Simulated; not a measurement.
**1T-MnS2 monolayer in a perpendicular field**

Wanted: the out-of-plane response of the 1T-MnS2 monolayer. A positive field points along +c.

Program: an electronic-structure code. Level of theory: plane-wave DFT, PBE-D3(BJ), built-in PAW. Results are calculated unless marked as measured.

## Step 1: The starting structure

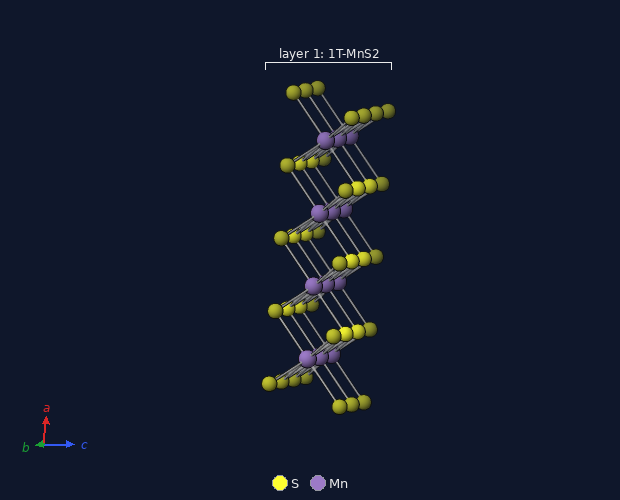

The cell as given, from the side, with the c axis across the page (sulfur yellow, manganese light purple). 3×2×1 cells are drawn. Some periodic images of atoms are drawn too.

The cell holds 3 atoms: 2 S and 1 Mn. Cell: a = 3.326 Å, b = 3.326 Å, c = 36.208 Å, α = 90.0°, β = 90.0°, γ = 120.0°. Vacuum lies along c.

## Step 2: Relaxing the slab

The starting cell is a guess, so the in-plane lattice and the atoms are relaxed first, with the slab cut off from its images along the normal.

Input file input.yaml:

```yaml
crystal:
  lattice:
    - [3.325853, 0.0, 0.0]
    - [-1.6629265, 2.8802731873, 0.0]
    - [0.0, 0.0, 36.2076361785]
  atoms:
    - { symbol: S, position: [0.6666666667, 0.3333333333, 0.4639905217] }
    - { symbol: Mn, position: [0.0, 0.0, 0.5], spin: 4.0 }
    - { symbol: S, position: [0.3333333333, 0.6666666667, 0.5360094783] }
  periodic: [true, true, false]
magnetization:
  spin_polarized: true
kpoints:
  mp_grid: { grid: [12, 12, 1] }
hamiltonian:
  xc: pbe
  dispersion: d3bj
scf:
  occupations: { method: fermi_dirac, width: 0.05 }
  convergence: { dr2_threshold: 1.0e-09 }
relax:
  f_tol: 0.004
  max_steps: 90
  cell: {}
output:
  write_potential: true
  write_density: true
  volumetric_format: npy
```

On the command line:

```
$ dft run input.yaml --threads 2 --pin off --max-ram 3072MiB --backend cpu --events-out ev --progress --plain --runs-dir out
```

Numbers of over 12 decimals in the logs are rounded to 6 here.

What it wrote:

```text
Warning: relax.cell: scf.convergence.dr2_threshold = 1e-9 eV is looser than the 1.88735640431e-10 eV advised for a relaxation that steers and ends on the stress (1e-10 eV for each atom of the cell: 3, times the square of relax.cell.stress_2d_tol = 0.05 N/m over 12.6 Å (the atoms' height at the walk's start and 5 Å past either face), 3.966e-2 GPa, over a crystal's default 0.05). What an SCF threshold leaves in a stress goes as its square root, and in the free energy as the threshold itself, and one threshold admits the most on a small cell: [figures from the program's tests cut] Set scf.convergence.dr2_threshold to 1.88735640431e-10 eV or tighter. [rest of the remark cut]
Engine: dft, x86_64-unknown-linux-gnu
Pseudopotentials: kind: paw
Pseudopotential: S, paw, valence charge 6, recommended cutoff 420 eV (normal), S.paw
Pseudopotential: Mn, paw, valence charge 15, recommended cutoff 420 eV (normal), Mn.paw
Functional definition: PBE
  parameter kappa = 0.804
  parameter beta = 0.066725
  exchange = pbe_x(kappa = kappa, mu = beta*pi^2/3)
  correlation = pbe_c(beta = beta)
Crystal: 3 atoms, lattice volume = 346.846 Å³
Basis set: ecut = 420 eV, 6901 PW (Γ), exchange–correlation on 48×48×486 points (8 copies of the dense FFT grid, shifted against one another)
Bands: 20, of which v1, the nominal top of the filled ones, is band 14 counted from 1 (13 counted from 0)
Symmetry: 12 space group operations
Space group: P-3m1 (ITA 164), of the structure as read, at distance tolerance 7.0e-5 Å
Magnetic group: BNS 164.85 (UNI 1315), of the structure as read, at distance tolerance 7.0e-5 Å
k-points: 19 of 144
Non-local potential: S, projectors of the file, l = 0: 2, l = 1: 2, l = 2: 2
Non-local potential: Mn, projectors of the file, l = 0: 3, l = 1: 2, l = 2: 3, l = 3: 1
PAW form: soft (Blöchl's): semilocal exchange-correlation on the pseudo side does not see the compensation charge
PAW one-centre angular grid: S, 110 points (default); XC on 64 Gauss nodes
PAW one-centre angular grid: Mn, 590 points (default); XC on 64 Gauss nodes
Initial density: superposition of atomic densities (neutral atoms: chi_scale 0, normalization atom)
Starting moments: Σ|m| = 4 μB on 1 of 3 sites
Initial wavefunctions: pseudopotential atomic-orbital guess
Functional: x = pbe(κ = 0.804, μ = 0.219515), c = pbe(β = 0.066725)
SCF iter   1: F=—  HF=-5705.541804 eV  |F-HF|=—  |Δ(HF+E_count)|=         —  Δρ=2.23e-2 (↑2.23e-2 ↓1.05e-2)  dr2=2.16e0  dr2_m=4.48e-1  M=3.000 μB ∫|m|=3.655 μB  β_m=0.30  ethr=3.10e-3  ⟨swp⟩=17.0  Hψ=7463  notcnv=0
Mixer restart at iter 1: flushing history
preconditioner: auto → Resta (q_TF=auto, 1.783 Å⁻¹)  ε∞=1.8  [insulator: Δε(μ)=0.848 eV  Ē_g=9.843 eV  σ=0.050 eV  W_gap=1.00  n_scr=20 (ndim 8)  ℏωp=8.7 eV  f_vac=0.812  D(μ)=0.00/eV (n_scr^D=0)  ε∞_Penn≈1.8  vacuum switching on, ρ_ref=7.0e-3 e/Å³]
spin=Collinear: Resta preconditioning applied to the charge; magnetization (m = ρ↑ − ρ↓) channel mixes plain (no charge-response kernel on spin).
SCF iter   2: F=—  HF=-5704.699650 eV  |F-HF|=—  |Δ(HF+E_count)|=   8.42e-1  Δρ=9.49e-3 (↑6.90e-3 ↓9.49e-3)  dr2=4.45e-1  dr2_m=1.33e-1  M=3.000 μB ∫|m|=3.685 μB  β_m=0.32  ethr=3.10e-3  ⟨swp⟩=4.2  Hψ=2056  notcnv=0  defer=55
SCF iter   3: F=—  HF=-5704.942408 eV  |F-HF|=—  |Δ(HF+E_count)|=   2.43e-1  Δρ=6.55e-3 (↑6.49e-3 ↓6.55e-3)  dr2=9.44e-2  dr2_m=1.07e-1  M=2.999 μB ∫|m|=3.581 μB  β_m=0.55  ethr=1.65e-3  ⟨swp⟩=3.9  Hψ=1590  notcnv=0  defer=54
SCF iter   4: F=—  HF=-5705.237208 eV  |F-HF|=—  |Δ(HF+E_count)|=         —  Δρ=7.28e-3 (↑5.79e-3 ↓7.28e-3)  dr2=1.03e-1  dr2_m=1.29e-1  M=2.963 μB ∫|m|=3.223 μB  β_m=0.55  ethr=3.50e-4  ⟨swp⟩=3.9  Hψ=1880  notcnv=0  defer=41
SCF iter   5: F=—  HF=-5705.300384 eV  |F-HF|=—  |Δ(HF+E_count)|=   6.32e-2  Δρ=3.29e-3 (↑3.29e-3 ↓2.85e-3)  dr2=1.77e-2  dr2_m=2.85e-2  M=2.958 μB ∫|m|=3.164 μB  β_m=0.70  ethr=3.50e-4  ⟨swp⟩=3.9  Hψ=1617  notcnv=0  defer=44
SCF iter   6: F=—  HF=-5705.305783 eV  |F-HF|=—  |Δ(HF+E_count)|=   5.40e-3  Δρ=1.47e-3 (↑1.47e-3 ↓3.50e-4)  dr2=4.03e-3  dr2_m=2.53e-3  M=2.952 μB ∫|m|=3.132 μB  β_m=0.75  ethr=6.57e-5  ⟨swp⟩=3.9  Hψ=1842  notcnv=0  defer=40
SCF iter   7: F=—  HF=-5705.305267 eV  |F-HF|=—  |Δ(HF+E_count)|=   5.16e-4  Δρ=4.65e-4 (↑4.65e-4 ↓4.48e-5)  dr2=6.25e-4  dr2_m=1.90e-4  M=2.950 μB ∫|m|=3.125 μB  β_m=0.80  ethr=1.49e-5  ⟨swp⟩=2.8  Hψ=1261  notcnv=0  defer=40
SCF iter   8: F=—  HF=-5705.305232 eV  |F-HF|=—  |Δ(HF+E_count)|=   3.54e-5  Δρ=2.96e-5 (↑2.96e-5 ↓1.86e-5)  dr2=8.27e-6  dr2_m=5.44e-7  M=2.949 μB ∫|m|=3.123 μB  β_m=0.82  ethr=2.32e-6  ⟨swp⟩=2.9  Hψ=1489  notcnv=0  defer=38
SCF iter   9: F=—  HF=-5705.305235 eV  |F-HF|=—  |Δ(HF+E_count)|=   2.70e-6  Δρ=1.34e-5 (↑1.07e-5 ↓1.34e-5)  dr2=9.36e-7  dr2_m=2.97e-7  M=2.949 μB ∫|m|=3.123 μB  β_m=0.91  ethr=3.06e-8  ⟨swp⟩=3.5  Hψ=1652  notcnv=0  defer=36
SCF iter  10: F=—  HF=-5705.305236 eV  |F-HF|=—  |Δ(HF+E_count)|=   1.11e-6  Δρ=6.70e-6 (↑4.95e-6 ↓6.70e-6)  dr2=4.38e-7  dr2_m=4.57e-9  M=2.949 μB ∫|m|=3.123 μB  β_m=0.88  ethr=3.47e-9  ⟨swp⟩=2.9  Hψ=1422  notcnv=0  defer=36
SCF iter  11: F=—  HF=-5705.305236 eV  |F-HF|=—  |Δ(HF+E_count)|=   2.91e-8  Δρ=7.97e-7 (↑5.20e-7 ↓7.97e-7)  dr2=2.04e-9  dr2_m=1.96e-10  M=2.949 μB ∫|m|=3.123 μB  β_m=0.94  ethr=1.62e-9  ⟨swp⟩=3.0  Hψ=1354  notcnv=0  defer=36
SCF iter  12: F=—  HF=-5705.305236 eV  |F-HF|=—  |Δ(HF+E_count)|=  4.81e-10  Δρ=1.43e-7 (↑1.43e-7 ↓8.85e-8)  dr2=2.61e-10  dr2_m=8.71e-12  M=2.949 μB ∫|m|=3.123 μB  β_m=0.90  ethr=7.56e-12  ⟨swp⟩=3.4  Hψ=1713  notcnv=0  defer=36
SCF iter  13: F=-5705.305236 eV  HF=-5705.305236 eV  |F-HF|=8.82e-11  |Δ(HF+E_count)|=  1.05e-10  Δρ=8.36e-8 (↑6.72e-8 ↓8.36e-8)  dr2=8.85e-11  dr2_m=5.44e-13  M=2.949 μB ∫|m|=3.123 μB  ethr=1.00e-12  ⟨swp⟩=7.4  Hψ=4868  notcnv=0
SCF 1 converged in 13 iterations: F = -5705.305236 eV  dr2 = 8.85e-11
  greatest PAW one-centre occupation: 1.000 electrons in one spin orbital (limit 2), on the Mn atom at site 1 (counted from 0), in its partial waves of l = 1
relax step   1: F+E_penalty+E_count = -5705.30523576 eV  Δ(F+E_penalty+E_count) = +0.000e0 eV  max|allowed force component| = 1.919e-1 eV/Å  Δτ_max = 0.0000 Å  P = -0.169 N/m  Ω = 346.846 Å³  fix = [c, alpha, beta]  reactions: c -0.000 N/m  (13 SCF iters, accepted)
Crystal: 3 atoms, lattice volume = 342.768 Å³
Basis set: ecut = 420 eV, 6805 PW (Γ), exchange–correlation on 48×48×486 points (8 copies of the dense FFT grid, shifted against one another)
Initial density: handed on by an earlier stage of this run
[...]
relax step   5: F+E_penalty+E_count = -5705.31386260 eV  Δ(F+E_penalty+E_count) = -7.827e-5 eV  max|allowed force component| = 9.362e-4 eV/Å  Δτ_max = 0.0013 Å  P = -0.003 N/m  Ω = 338.154 Å³  energy of the carried Pulay correction = +1.850e-4 eV  fix = [c, alpha, beta]  reactions: c -0.000 N/m  (8 SCF iters, accepted)
Initial wavefunctions: pseudopotential atomic-orbital guess (no wavefunctions were taken with the density)
iter 1 solved again at ethr=1.07e-6 eV; its pass at ethr=3.10e-3 eV (dr2=2.89e-4 eV) is discarded
SCF iter   1: F=—  HF=-5705.313652 eV  |F-HF|=—  |Δ(HF+E_count)|=         —  Δρ=7.91e-6 (↑4.60e-6 ↓7.91e-6)  dr2=2.30e-7  dr2_m=4.31e-8  M=2.878 μB ∫|m|=3.046 μB  β_m=0.65  ethr=1.07e-6  ⟨swp⟩=4.5  Hψ=10058  notcnv=0
eigensolver tolerance schedule: the retry pair's looser diagonalisation over-reported the residual by 1251.47 of it (diagonalisation noise at 0.76 of the residual, at the tolerance the schedule requests for it); recorded, not acted on — ethr = c·dr2/N_el stays at c = 1.0e-1
preconditioner: auto → LDOS  [metal: Δε(μ)=0.097 eV  Ē_g=9.127 eV  σ=0.050 eV  W_gap=0.44  n_scr=18 (ndim 8)  ℏωp=8.8 eV  f_vac=0.816  D(μ)=0.89/eV (n_scr^D=6)]
spin=Collinear: LDOS preconditioning applied to the charge; magnetization (m = ρ↑ − ρ↓) channel mixes plain (no charge-response kernel on spin).
SCF iter   2: F=—  HF=-5705.313686 eV  |F-HF|=—  |Δ(HF+E_count)|=   3.43e-5  Δρ=3.83e-6 (↑3.83e-6 ↓2.77e-6)  dr2=6.88e-8  dr2_m=1.51e-8  M=2.878 μB ∫|m|=3.046 μB  β_m=0.63  ethr=8.53e-10  ⟨swp⟩=4.5  Hψ=2111  notcnv=0
SCF iter   3: F=—  HF=-5705.313686 eV  |F-HF|=—  |Δ(HF+E_count)|=   2.25e-8  Δρ=9.77e-7 (↑7.90e-7 ↓9.77e-7)  dr2=1.56e-9  dr2_m=1.85e-9  M=2.877 μB ∫|m|=3.046 μB  β_m=0.70  ethr=2.55e-10  ⟨swp⟩=1.7  Hψ=947  notcnv=0
SCF iter   4: F=—  HF=-5705.313686 eV  |F-HF|=—  |Δ(HF+E_count)|=   5.78e-8  Δρ=6.71e-7 (↑6.71e-7 ↓3.20e-7)  dr2=9.20e-10  dr2_m=6.87e-10  M=2.877 μB ∫|m|=3.046 μB  β_m=0.76  ethr=5.76e-12  ⟨swp⟩=3.3  Hψ=1617  notcnv=0
iter 5 met the thresholds in force, and the SCF goes on: an eigenvalue changes by 1.48 meV, over its tolerance of 0.05 meV (output.eigenvalues, Limitations)
SCF iter   5: F=-5705.313686 eV  HF=-5705.313686 eV  |F-HF|=4.09e-11  |Δ(HF+E_count)|=   1.08e-8  Δρ=1.59e-7 (↑8.24e-8 ↓1.59e-7)  dr2=1.37e-10  dr2_m=3.55e-11  M=2.877 μB ∫|m|=3.046 μB  β_m=0.69  ethr=3.41e-12  ⟨swp⟩=13.2  Hψ=6039  notcnv=0
iter 6 met the thresholds in force, and the SCF goes on: an eigenvalue changes by 2.98 meV, over its tolerance of 0.05 meV (output.eigenvalues, Limitations)
SCF iter   6: F=-5705.313686 eV  HF=-5705.313686 eV  |F-HF|=5.89e-10  |Δ(HF+E_count)|=  5.01e-10  Δρ=6.70e-8 (↑1.96e-8 ↓6.70e-8)  dr2=1.81e-11  dr2_m=2.76e-12  M=2.877 μB ∫|m|=3.046 μB  β_m=1.00  ethr=1.00e-12  ⟨swp⟩=7.7  Hψ=4518  notcnv=0
Mixer restart at iter 6: flushing history
iter 7 met the thresholds in force, and the SCF goes on: an eigenvalue changes by 0.11 meV, over its tolerance of 0.06 meV (output.eigenvalues, Limitations)
SCF iter   7: F=-5705.313686 eV  HF=-5705.313686 eV  |F-HF|=2.49e-10  |Δ(HF+E_count)|=  7.02e-10  Δρ=1.21e-7 (↑5.81e-8 ↓1.21e-7)  dr2=2.30e-10  dr2_m=4.06e-12  M=2.877 μB ∫|m|=3.046 μB  β_m=1.00  ethr=1.00e-12  ⟨swp⟩=7.7  Hψ=4328  notcnv=0  κ⁻¹=1.0e0(r=1)
SCF iter   8: F=-5705.313686 eV  HF=-5705.313686 eV  |F-HF|=7.28e-12  |Δ(HF+E_count)|=  4.55e-11  Δρ=1.97e-8 (↑1.37e-8 ↓1.97e-8)  dr2=9.29e-13  dr2_m=7.75e-13  M=2.877 μB ∫|m|=3.046 μB  ethr=1.00e-12  ⟨swp⟩=6.3  Hψ=3757  notcnv=0
SCF 6 converged in 8 iterations: F = -5705.313686 eV  dr2 = 9.29e-13
relax step   6: F+E_penalty+E_count = -5705.31368616 eV  Δ(F+E_penalty+E_count) = +1.764e-4 eV  max|allowed force component| = 9.617e-4 eV/Å  Δτ_max = 0.0000 Å  P = -0.003 N/m  Ω = 338.154 Å³  fix = [c, alpha, beta]  reactions: c -0.000 N/m  stress off target by 2.90e-3 N/m on what of the cell is left free  SCF on the basis re-selected at this cell (its energy is not comparable with the rows above)  (8 SCF iters)
basis re-selected at this cell: Δ(F+E_penalty+E_count) = +1.764e-4 eV, ΔP = -0.000 N/m vs the last step (what re-selecting the basis moved, of the pressure what is left beyond the Pulay correction that the steps carried, after the strain that the cell walked since its last selection, with what the two solves' SCF thresholds leave and, on support functions, any second-order correction that the steps lacked; it is no m [...]
WARN: The output density's exchange-correlation potential varies sharply where the density is thin. Do not read a vacuum level from v_tot or v_xc, or from such a field of the output density. On a cell that repeats whose density bears no net charge and no dipole along the vacuum's axis use v_es (v_loc + v_h of the components); under efield.dipole_correction with no amplitude use v_es + v_field, which holds any externa [...]
SCF converged after 8 iterations
an eigenvalue changed by more than its tolerance at an iteration that met the thresholds in force, so the SCF went on 3 times, its first undamped step at iteration 6: the last check found none over its tolerance
Magnetization: 2.8775 μB (14.9387 up, 12.0613 down)
Absolute magnetization: 3.0457 μB (∫|ρ↑−ρ↓|, with the PAW one-centre terms)
Spin contamination: 0.0878 ħ² per cell (⟨S²⟩ above its minimum at these occupations)
Per-site moments (μB) at R_I (Å): [(-0.00966333, 0.957796), (2.657484, 0.957796), (-0.00966333, 0.957796)]
Free energy (F): -5705.313686 eV
Harris-Foulkes:  -5705.313686 eV  (|F-HF|=7.28e-12)
Internal energy: -5705.306005 eV  (E = F + TS)
E sigma→0 (E₀):  -5705.309845 eV
Entropy (-TS):   -0.007681 eV (-2.560 meV/atom)
Fermi energy:    -5.684432 eV
--- Per-component energies (eV) ---
  E_band       = -701.996214
  E_kinetic    = 515.879449
  E_local      = -58206.056074  (includes V_loc(G=0)·N_el)
  E_nonlocal   = 298.155979
  E_hartree    = 28657.856127
  E_xc         = -307.516707
  E_vxc        = -319.846084  (∫ρ·V_xc dr)
  E_paw        = -2499.383401  (= ΣΔE_a)
  E_vpaw       = -305.841661  (= ΣTr[D̂ρ^β])
  E_aug_tail   = -0.000006  (compensation charges beyond the density's cutoff)
  E_ewald      = 25836.409491
  E_disp       = -0.650863  (pairwise vdW)
  E_smearing   = -0.007681  (= −TS)
  E_closure    = 0.000000  (closes the sum)
  Σ components = -5705.313686   (vs F -5705.313686, Δ=0.00e0)
--- Forces (eV/Å), atoms counted from 1 ---
  atom   1  S     -0.00000000     0.00000000    -0.00096174
  atom   2  Mn     0.00000000     0.00000000     0.00000000
  atom   3  S      0.00000000    -0.00000000     0.00096174
  max |Σ_I F_I| component: 1.16e-18 eV/Å
--- 2D stress c σ (N/m, compression-positive) ---
       -0.002905       0.000000      -0.000000
       -0.000000      -0.002905      -0.000000
       -0.000000      -0.000000      -0.000000
  P = ½ c Tr σ = -0.0029 N/m
--- Band table (eV; the first three rows and the last of 38) ---
  k-point 0 ↑: bands = [... 10 lower, -8.3214, -7.4161, -7.1638, -5.5598, -5.5598, -3.4674, -3.4674, -0.6220, ... 2 higher]
  k-point 1 ↑: bands = [... 10 lower, -8.3845, -7.4943, -7.0084, -5.8376, -5.6012, -3.8684, -3.5505, -0.4755, ... 2 higher]
  k-point 2 ↑: bands = [... 10 lower, -8.5229, -7.7120, -6.7496, -6.3283, -5.7730, -4.5754, -3.7048, -0.0862, ... 2 higher]
  k-point 18 ↓: bands = [... 10 lower, -8.2566, -8.2566, -4.8882, -4.4211, -4.4211, -3.4894, -3.4894, 1.5371, ... 2 higher]
  the weakly bound empty levels are not read free of the cell's end (no_gap_told)
--- Relaxed structure (5 steps of the walk, 5 accepted, 1 SCFs on fresh bases) ---
  F+E_penalty+E_count = -5705.31368616 eV   max|allowed force component| = 9.617e-4 eV/Å   (the final SCF, on the basis selected at the relaxed cell)
  cell:  # Å, volume = 338.1542 Å³
    - [3.283916, 0, 0]
    - [-1.641958, 2.843955, 0]
    - [0, 0, 36.2076361785]
  atoms:
    - { symbol: S, position: [0.666667, 0.333333, 0.462980] }
    - { symbol: Mn, position: [0, 0, 0.5] }
    - { symbol: S, position: [0.333333, 0.666667, 0.537020] }
```

Run time: 3.2 min. Hardware: 2 threads of Intel Xeon at 2.50GHz (Skylake/Cascade Lake), shared host; peak memory 0.73 GiB; 4.6 min of CPU time.

Relaxation path:

| step | energy less that of the first step (eV) | largest force component (eV/Å) | volume (Å³) |
| --- | --- | --- | --- |
| 1 | 0.0000 | 0.1919 | 346.85 |
| 2 | -0.0070 | 0.0028 | 342.77 |
| 3 | -0.0082 | 0.0385 | 340.11 |
| 4 | -0.0085 | 0.0257 | 338.55 |
| 5 | -0.0086 | 0.0009 | 338.15 |
| 6* | -0.0085 | 0.0010 | 338.15 |

Relaxation steps marked * repeat the geometry before them on a plane-wave basis chosen anew for their cell, so energy and pressure can jump there.

The run keeps the 12 symmetry operations that it works with, so distortions that break them were not tested.

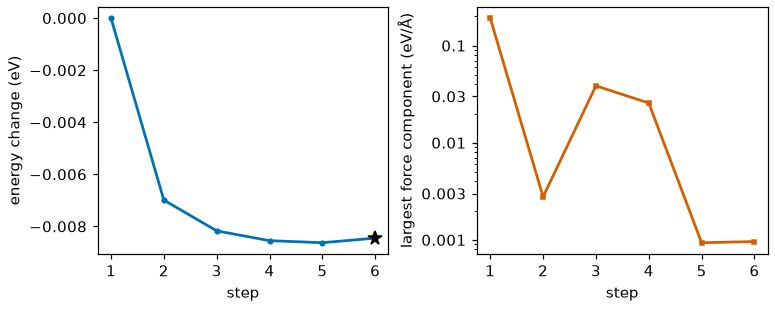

Energy and largest force along the relaxation. Stars mark steps on a basis chosen anew.

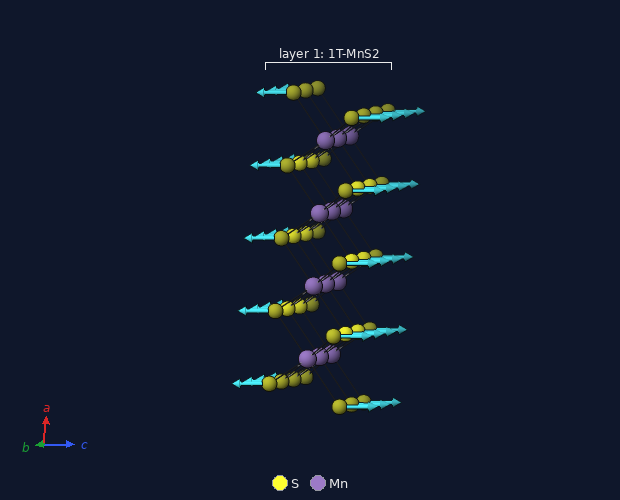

Displacements in the relaxation, exaggerated, measured against the changing cell; the longest in the cell stands for 0.04 Å. 3×2×1 cells are drawn. Some periodic images of atoms are drawn too.

| cell as run | before | after | change |
| --- | --- | --- | --- |
| a (Å) | 3.326 | 3.284 | -1.3 % |
| b (Å) | 3.326 | 3.284 | -1.3 % |

The atoms that moved most (Å, along periodic axes as changes of fractional coordinates times the final cell, across vacuum about the mean position):

| atom | dx | dy | dz | length |
| --- | --- | --- | --- | --- |
| S1 | 0.000 | 0.000 | -0.037 | 0.037 |
| S3 | 0.000 | 0.000 | 0.037 | 0.037 |

The relaxed structure:

```cif
data_structure
_symmetry_space_group_name_H-M 'P 1'
_symmetry_Int_Tables_number 1
_cell_length_a 3.2839
_cell_length_b 3.2839
_cell_length_c 36.2076
_cell_angle_alpha 90.000
_cell_angle_beta 90.000
_cell_angle_gamma 120.000
_cell_volume 338.15
loop_
_atom_site_label
_atom_site_type_symbol
_atom_site_fract_x
_atom_site_fract_y
_atom_site_fract_z
_atom_site_occupancy
S1 S 0.66667 0.33333 0.46298 1
Mn2 Mn 0.00000 0.00000 0.50000 1
S3 S 0.33333 0.66667 0.53702 1
```

This step gave:

```
energy at zero smearing : -5705.3098 eV
total moment            : 2.877 μB
site moments            : -0.009663, 2.657, -0.009663 μB
```

Site moment by atom:

| atom | site moment (μB) |
| --- | --- |
| S1 | -0.01 |
| Mn2 | 2.66 |
| S3 | -0.01 |

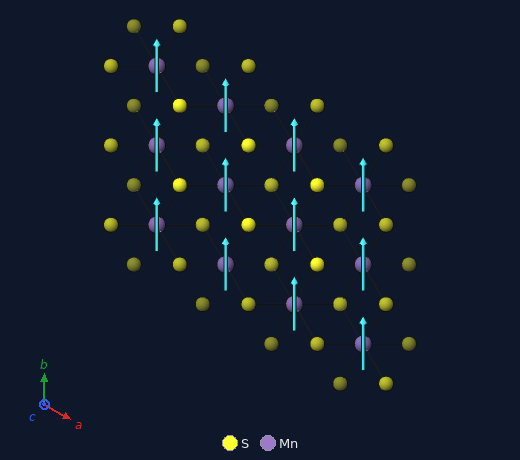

Site moment as arrows, the longest 2.66 μB. Up and down stand for the sign. Arrows give size and sign along the axis of quantisation, drawn up and down the page. 3×2×1 cells are drawn. Some periodic images of atoms are drawn too.

The lattice constant a goes from 3.326 to 3.284 Å.

(Part 1 of 2 ends here.)

[Logs are printed without paths, hosts, clocks, repeated set-up lines and the standing remarks that a program may print on its own settings, such as how far it seeks lower states.]

[Hosts, paths, dates, database ids (printed as entryN), source tags and the programs' standing remarks are cut or masked in the printed files.]

[Maps of the electrostatic potential energy from the program leave out the sawtooth potential of an applied field or a dipole correction, so their vacuum need not be flat; planar profiles and work functions include it.]
